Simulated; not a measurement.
**Molecular dynamics of CH5ClSi2 (part 2 of 2)**

CH5ClSi2, SMILES Cl[SiH]1C[SiH2]1; RKS BLYP-d4/6-31G*. The geometry comes from this level: PBE0-D4/def2-TZVP.

Geometry of the input (Å):
```
Cl -0.9809  -0.1293  -2.6731
Si -0.5612  0.6521  -0.8236
C  1.0048  0.0310  0.0035
Si -0.4769  -0.6161  1.0236
H  -0.7903  2.1132  -0.8315
H  1.6627  0.7698  0.4579
H  1.5750  -0.7332  -0.5227
H  -0.6931  -2.0800  0.9648
H  -0.6514  -0.0537  2.3839
```

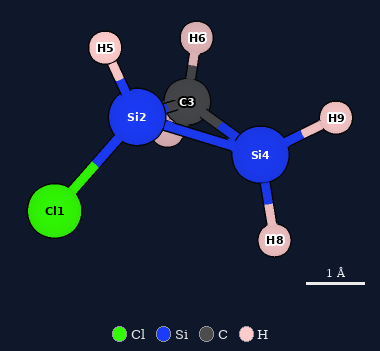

The geometry at step 29 of the log (ball-and-stick view, seen at a tilt; atoms are numbered from 1 in the order of the input).

**Trajectory as extended XYZ, continued**
```
9
Properties=species:S:1:pos:R:3:forces:R:3 step=5 time_fs=5.0 energy=-29394.18770 temperature=224.8
Cl   -0.9885   -0.1411   -2.6748   -0.0333  -0.1469  -0.3338
Si   -0.5514    0.6626   -0.8098   -0.4286   0.4207  -0.3424
C     1.0012    0.0450    0.0152    1.7374  -0.7785  -0.3264
Si   -0.4741   -0.6180    1.0101   -0.4339   0.2730   0.5638
H    -0.7691    2.1120   -0.8390   -0.0695   0.4691  -0.0254
H     1.6744    0.7431    0.5514   -0.1316  -0.0873  -0.3212
H     1.5963   -0.7508   -0.5393   -0.4930   0.7975   0.5629
H    -0.7559   -2.0235    0.8246   -0.1432  -0.8902   0.0786
H    -0.6850   -0.0612    2.3713   -0.0045  -0.0574   0.1438
9
Properties=species:S:1:pos:R:3:forces:R:3 step=7 time_fs=7.0 energy=-29394.19619 temperature=232.8
Cl   -0.9917   -0.1462   -2.6763    0.0195  -0.0795  -0.1714
Si   -0.5484    0.6676   -0.8049   -0.5249   0.9869  -0.5002
C     1.0083    0.0446    0.0166    0.7718   1.0134   1.0063
Si   -0.4738   -0.6177    1.0059   -0.7114  -0.7113   0.5821
H    -0.7662    2.1488   -0.8435    0.0176  -0.0937  -0.0159
H     1.6862    0.7416    0.5808   -0.4313  -0.3154  -0.5622
H     1.5663   -0.6982   -0.5041    0.7303  -0.8130  -0.5591
H    -0.7921   -2.0701    0.7716    0.0911   0.1797   0.2668
H    -0.6996   -0.0650    2.3796    0.0372  -0.1671  -0.0464
9
Properties=species:S:1:pos:R:3:forces:R:3 step=10 time_fs=10.0 energy=-29394.13971 temperature=172.7
Cl   -0.9963   -0.1539   -2.6789    0.0868   0.0283   0.0543
Si   -0.5452    0.6776   -0.7989   -0.5076   1.3632  -0.6780
C     1.0226    0.0503    0.0250   -0.0721   0.5370   0.6293
Si   -0.4753   -0.6194    1.0011   -0.8860  -1.4721   0.4671
H    -0.7600    2.1925   -0.8511    0.0882  -0.5989   0.0014
H     1.6774    0.7217    0.5885    0.0973   0.2666  -0.1088
H     1.5799   -0.6859   -0.4974    0.8004  -0.9291  -0.6517
H    -0.8378   -2.1198    0.7129    0.3240   1.0337   0.4554
H    -0.7185   -0.0831    2.3876    0.0690  -0.2286  -0.1691
9
Properties=species:S:1:pos:R:3:forces:R:3 step=12 time_fs=12.0 energy=-29394.15694 temperature=193.2
Cl   -0.9993   -0.1590   -2.6805    0.1196   0.0998   0.1831
Si   -0.5440    0.6866   -0.7960   -0.3747   1.1198  -0.7325
C     1.0321    0.0570    0.0336    0.4503  -1.5177  -0.9248
Si   -0.4778   -0.6228    0.9987   -0.7616  -1.3503   0.3237
H    -0.7521    2.1959   -0.8562    0.0698  -0.5087  -0.0009
H     1.6723    0.7170    0.5851    0.5702   0.7059   0.2878
H     1.6301   -0.7258   -0.5265   -0.4543   0.7058   0.5084
H    -0.8541   -2.1080    0.6945    0.3256   0.9312   0.4442
H    -0.7280   -0.1059    2.3854    0.0550  -0.1858  -0.0892
9
Properties=species:S:1:pos:R:3:forces:R:3 step=14 time_fs=14.0 energy=-29394.17333 temperature=212.2
Cl   -1.0022   -0.1640   -2.6820    0.1406   0.1631   0.2910
Si   -0.5432    0.6971   -0.7941   -0.1597   0.5292  -0.7093
C     1.0430    0.0592    0.0396    0.8501  -1.7234  -1.1102
Si   -0.4813   -0.6281    0.9967   -0.4354  -0.6786   0.2049
H    -0.7415    2.1805   -0.8613    0.0095  -0.0996  -0.0181
H     1.6870    0.7372    0.5910    0.2790   0.3706   0.0680
H     1.6652   -0.7417   -0.5383   -0.8918   1.2556   0.9085
H    -0.8583   -2.0618    0.6927    0.1819   0.2823   0.2931
H    -0.7354   -0.1357    2.3801    0.0258  -0.0991   0.0722
9
Properties=species:S:1:pos:R:3:forces:R:3 step=17 time_fs=17.0 energy=-29394.19227 temperature=230.8
Cl   -1.0062   -0.1712   -2.6836    0.1575   0.2409   0.4163
Si   -0.5424    0.7140   -0.7930    0.2043  -0.5184  -0.5694
C     1.0641    0.0537    0.0429    0.1195   0.4687   0.3713
Si   -0.4875   -0.6373    0.9943    0.2461   0.9863   0.2247
H    -0.7259    2.1573   -0.8707   -0.0886   0.6371  -0.0515
H     1.7201    0.7848    0.5984   -0.5449  -0.4911  -0.4783
H     1.6617   -0.6859   -0.4983    0.1143  -0.0785  -0.0514
H    -0.8552   -1.9866    0.7074   -0.2092  -1.2720  -0.1102
H    -0.7449   -0.1864    2.3790    0.0011   0.0270   0.2485
9
Properties=species:S:1:pos:R:3:forces:R:3 step=19 time_fs=19.0 energy=-29394.12280 temperature=161.0
Cl   -1.0087   -0.1757   -2.6841    0.1646   0.2883   0.4834
Si   -0.5416    0.7245   -0.7933    0.3583  -0.7570  -0.5032
C     1.0791    0.0508    0.0459   -1.3907   1.8341   1.2618
Si   -0.4914   -0.6421    0.9931    0.4244   1.2418   0.2180
H    -0.7192    2.1676   -0.8793   -0.0888   0.6466  -0.0465
H     1.7212    0.7985    0.5839   -0.4887  -0.4119  -0.3129
H     1.6583   -0.6437   -0.4678    1.2375  -1.5070  -1.1049
H    -0.8604   -1.9868    0.7147   -0.2344  -1.3916  -0.1964
H    -0.7511   -0.2197    2.3891    0.0177   0.0569   0.2009
9
Properties=species:S:1:pos:R:3:forces:R:3 step=21 time_fs=21.0 energy=-29394.21822 temperature=258.1
Cl   -1.0110   -0.1799   -2.6841    0.1720   0.3356   0.5385
Si   -0.5403    0.7341   -0.7943    0.3986  -0.5211  -0.5046
C     1.0900    0.0531    0.0524   -1.4658   0.4147   0.1461
Si   -0.4947   -0.6453    0.9922    0.2597   0.4288   0.1295
H    -0.7156    2.2015   -0.8895   -0.0351   0.1898  -0.0107
H     1.7049    0.7978    0.5584    0.0757   0.2247   0.2295
H     1.6968   -0.6526   -0.4747    0.5133  -0.6939  -0.5104
H    -0.8739   -2.0375    0.7149    0.0312  -0.4233  -0.0544
H    -0.7566   -0.2510    2.4066    0.0504   0.0447   0.0364
9
Properties=species:S:1:pos:R:3:forces:R:3 step=24 time_fs=24.0 energy=-29394.10580 temperature=141.9
Cl   -1.0141   -0.1855   -2.6829    0.1788   0.3964   0.5943
Si   -0.5373    0.7473   -0.7971    0.3904  -0.0911  -0.5284
C     1.0985    0.0571    0.0616   -0.4358  -1.5621  -1.4075
Si   -0.4991   -0.6495    0.9911    0.0110  -0.7144   0.0662
H    -0.7121    2.2594   -0.9051    0.0443  -0.5263   0.0487
H     1.6909    0.8181    0.5405    0.3917   0.4829   0.4977
H     1.7747   -0.6964   -0.5074   -1.0444   1.0769   0.8090
H    -0.8887   -2.1317    0.7133    0.3690   0.9132   0.1318
H    -0.7608   -0.2950    2.4333    0.0949   0.0245  -0.2119
9
Properties=species:S:1:pos:R:3:forces:R:3 step=26 time_fs=26.0 energy=-29394.08757 temperature=121.3
Cl   -1.0159   -0.1887   -2.6813    0.1785   0.4225   0.6081
Si   -0.5347    0.7559   -0.7998    0.4164  -0.1212  -0.4749
C     1.1018    0.0543    0.0627   -0.0436  -0.5725  -0.8221
Si   -0.5020   -0.6532    0.9905    0.0289  -0.8590   0.0288
H    -0.7081    2.2770   -0.9135    0.0574  -0.6543   0.0624
H     1.6989    0.8537    0.5513   -0.2067  -0.3356   0.0263
H     1.7852   -0.6838   -0.4976   -0.9332   0.9348   0.7012
H    -0.8827   -2.1582    0.7175    0.3990   1.1373   0.1262
H    -0.7593   -0.3231    2.4424    0.1034   0.0480  -0.2559
9
Properties=species:S:1:pos:R:3:forces:R:3 step=29 time_fs=29.0 energy=-29394.12616 temperature=162.8
Cl   -1.0183   -0.1926   -2.6777    0.1763   0.4417   0.5977
Si   -0.5295    0.7682   -0.8052    0.5124  -0.7566  -0.2780
C     1.1055    0.0486    0.0609   -1.5941   1.8904   0.9416
Si   -0.5061   -0.6609    0.9896    0.3262  -0.1427  -0.1119
H    -0.6984    2.2600   -0.9219    0.0089  -0.2246   0.0333
H     1.6924    0.8782    0.5667   -0.5623  -0.7934  -0.2422
H     1.7500   -0.6153   -0.4460    0.8698  -1.0239  -0.7867
H    -0.8468   -2.1216    0.7314    0.1873   0.4677  -0.0616
H    -0.7498   -0.3611    2.4391    0.0756   0.1415  -0.0922
9
Properties=species:S:1:pos:R:3:forces:R:3 step=31 time_fs=31.0 energy=-29394.12758 temperature=164.6
Cl   -1.0197   -0.1946   -2.6745    0.1789   0.4463   0.5774
Si   -0.5253    0.7753   -0.8093    0.5576  -1.3970  -0.1316
C     1.1026    0.0508    0.0623   -2.1433   1.4571   0.7140
Si   -0.5084   -0.6664    0.9888    0.6235   0.8939  -0.1765
H    -0.6911    2.2352   -0.9258   -0.0542   0.3187  -0.0096
H     1.6630    0.8592    0.5668   -0.1256  -0.1666   0.1204
H     1.7538   -0.6032   -0.4375    1.0006  -1.1782  -0.9058
H    -0.8127   -2.0710    0.7387   -0.0780  -0.5826  -0.2806
H    -0.7397   -0.3803    2.4315    0.0405   0.2083   0.0923
9
Properties=species:S:1:pos:R:3:forces:R:3 step=33 time_fs=33.0 energy=-29394.11133 temperature=148.3
Cl   -1.0208   -0.1962   -2.6707    0.1867   0.4448   0.5487
Si   -0.5202    0.7806   -0.8135    0.5253  -1.7821  -0.0281
C     1.0932    0.0574    0.0657   -1.2312  -0.7861  -0.8587
Si   -0.5098   -0.6707    0.9879    0.7773   1.6708  -0.1969
H    -0.6859    2.2222   -0.9300   -0.0975   0.6666  -0.0414
H     1.6294    0.8344    0.5721    0.5021   0.6771   0.6188
H     1.7918   -0.6318   -0.4604   -0.4119   0.2574   0.1828
H    -0.7812   -2.0421    0.7355   -0.2645  -1.3819  -0.4301
H    -0.7280   -0.3916    2.4272    0.0137   0.2335   0.2049
9
Properties=species:S:1:pos:R:3:forces:R:3 step=36 time_fs=36.0 energy=-29394.15308 temperature=195.2
Cl   -1.0222   -0.1976   -2.6638    0.1983   0.4228   0.4830
Si   -0.5113    0.7840   -0.8200    0.2950  -1.2984   0.0221
C     1.0726    0.0624    0.0655    0.2351  -0.9168  -0.9267
Si   -0.5101   -0.6731    0.9858    0.4609   0.7556  -0.3224
H    -0.6846    2.2468   -0.9391   -0.0482   0.2471  -0.0183
H     1.6117    0.8403    0.6202    0.1166   0.0554   0.0968
H     1.8128   -0.6495   -0.4765   -1.1408   1.0395   0.7699
H    -0.7515   -2.0894    0.7018   -0.1357  -0.4606  -0.1902
H    -0.7094   -0.3925    2.4344    0.0190   0.1553   0.0856
9
Properties=species:S:1:pos:R:3:forces:R:3 step=38 time_fs=38.0 energy=-29394.20068 temperature=246.6
Cl   -1.0229   -0.1980   -2.6585    0.2036   0.3922   0.4195
Si   -0.5049    0.7839   -0.8244    0.0693  -0.6534   0.0355
C     1.0590    0.0618    0.0616    0.2722   0.5313   0.2467
Si   -0.5094   -0.6732    0.9839    0.1504  -0.2464  -0.3891
H    -0.6864    2.2781   -0.9463    0.0230  -0.2951   0.0209
H     1.6094    0.8530    0.6616   -0.4209  -0.6552  -0.5245
H     1.7760   -0.6156   -0.4534   -0.3374   0.2904   0.2012
H    -0.7393   -2.1503    0.6684    0.0013   0.5717   0.0918
H    -0.6961   -0.3852    2.4442    0.0386   0.0645  -0.1018
9
Properties=species:S:1:pos:R:3:forces:R:3 step=40 time_fs=40.0 energy=-29394.11711 temperature=160.9
Cl   -1.0233   -0.1979   -2.6527    0.2072   0.3518   0.3442
Si   -0.4982    0.7829   -0.8286   -0.1570  -0.1966   0.0612
C     1.0459    0.0630    0.0585   -0.8078   1.8751   1.3834
Si   -0.5084   -0.6736    0.9815   -0.0715  -0.7688  -0.4040
H    -0.6874    2.2987   -0.9527    0.0717  -0.6266   0.0463
H     1.5921    0.8424    0.6843   -0.4746  -0.6436  -0.6273
H     1.7282   -0.5724   -0.4240    1.1296  -1.0883  -0.8420
H    -0.7272   -2.1907    0.6382    0.0531   1.1079   0.2763
H    -0.6813   -0.3753    2.4502    0.0492  -0.0109  -0.2381
9
Properties=species:S:1:pos:R:3:forces:R:3 step=43 time_fs=43.0 energy=-29394.18173 temperature=228.3
Cl   -1.0235   -0.1971   -2.6434    0.2093   0.2785   0.2125
Si   -0.4888    0.7809   -0.8349   -0.4657  -0.1080   0.1167
C     1.0217    0.0746    0.0610   -0.2085  -0.2281  -0.1364
Si   -0.5073   -0.6762    0.9768   -0.2496  -0.6294  -0.3930
H    -0.6839    2.2858   -0.9591    0.0591  -0.4863   0.0329
H     1.5396    0.7914    0.6816    0.3850   0.6085   0.2871
H     1.7309   -0.5795   -0.4357    0.2543  -0.2752  -0.2255
H    -0.7056   -2.1736    0.6129   -0.0091   0.8964   0.3099
H    -0.6556   -0.3616    2.4424    0.0252  -0.0563  -0.2042
9
Properties=species:S:1:pos:R:3:forces:R:3 step=45 time_fs=45.0 energy=-29394.15629 temperature=205.1
Cl   -1.0233   -0.1962   -2.6368    0.2014   0.2186   0.1082
Si   -0.4832    0.7794   -0.8389   -0.6180  -0.4103   0.1761
C     1.0041    0.0831    0.0633    0.9997  -1.7417  -1.2543
Si   -0.5069   -0.6790    0.9730   -0.2572   0.1143  -0.3179
H    -0.6786    2.2530   -0.9617   -0.0051  -0.0031  -0.0092
H     1.5166    0.7774    0.6866    0.7014   0.9965   0.5891
H     1.7550   -0.6069   -0.4614   -0.8764   0.8107   0.5999
H    -0.6913   -2.1181    0.6106   -0.1347   0.0590   0.1428
H    -0.6371   -0.3549    2.4271   -0.0111  -0.0441  -0.0346
9
Properties=species:S:1:pos:R:3:forces:R:3 step=48 time_fs=48.0 energy=-29394.09550 temperature=140.3
Cl   -1.0227   -0.1944   -2.6267    0.1686   0.1075  -0.0804
Si   -0.4764    0.7759   -0.8445   -0.7870  -0.8253   0.2967
C     0.9845    0.0865    0.0604    2.1379  -0.4432  -0.0321
Si   -0.5070   -0.6824    0.9665   -0.2003   1.5256  -0.0795
H    -0.6719    2.2102   -0.9669   -0.1020   0.7057  -0.0657
H     1.5219    0.8140    0.7238   -0.2172  -0.2334  -0.5307
H     1.7306   -0.5913   -0.4580   -0.6053   0.6299   0.4775
H    -0.6814   -2.0453    0.6138   -0.3309  -1.4546  -0.2165
H    -0.6105   -0.3477    2.4041   -0.0639  -0.0122   0.2307
9
Properties=species:S:1:pos:R:3:forces:R:3 step=50 time_fs=50.0 energy=-29394.08545 temperature=129.4
Cl   -1.0221   -0.1931   -2.6201    0.1378   0.0260  -0.2178
Si   -0.4732    0.7722   -0.8477   -0.9128  -0.5540   0.3490
C     0.9794    0.0862    0.0576    1.2490   1.1067   1.1913
Si   -0.5074   -0.6824    0.9620   -0.3021   1.2757  -0.0802
H    -0.6717    2.2109   -0.9732   -0.0864   0.6030  -0.0475
H     1.5217    0.8360    0.7313   -0.5162  -0.6316  -0.8468
H     1.6838   -0.5496   -0.4322    0.7914  -0.6054  -0.4551
H    -0.6893   -2.0560    0.6080   -0.2787  -1.1995  -0.1499
H    -0.5954   -0.3436    2.3981   -0.0821  -0.0209   0.2571
```

**Summary**

```json
{"quantity": "outcome", "value": "finished"}
{"quantity": "mean temperature over the second half", "value": "170 K"}
{"quantity": "trajectory", "value": "50 steps, 50 fs"}
{"quantity": "ensemble", "value": "nvt_nose_hoover"}
{"quantity": "temperature in the input", "value": "300 K"}
{"quantity": "time step", "value": "1 fs"}
{"quantity": "potential energy (last step)", "value": "−29394.0858 eV"}
{"quantity": "mean-field energy (last step)", "value": "−29393.5778 eV"}
{"quantity": "dispersion energy (last step)", "value": "−0.5080 eV"}
{"quantity": "SCF solution under orbital rotations (last step)", "value": "stable"}
{"quantity": "largest force (length of the vector) (last step)", "value": "2.050 eV/Å"}
{"quantity": "dipole moment (last step)", "value": "2.03 D"}
{"quantity": "hardware", "value": "2 threads of Arm Neoverse V2, 23 GiB of memory available, shared host"}
{"quantity": "wall time", "value": "68 s (CPU time 2.2 min)"}
{"quantity": "peak memory", "value": "0.12 GiB"}
```

So short a trajectory is not equilibrated. The mean temperature stays far from the 300 K of the thermostat over the second half: the run isn't equilibrated.
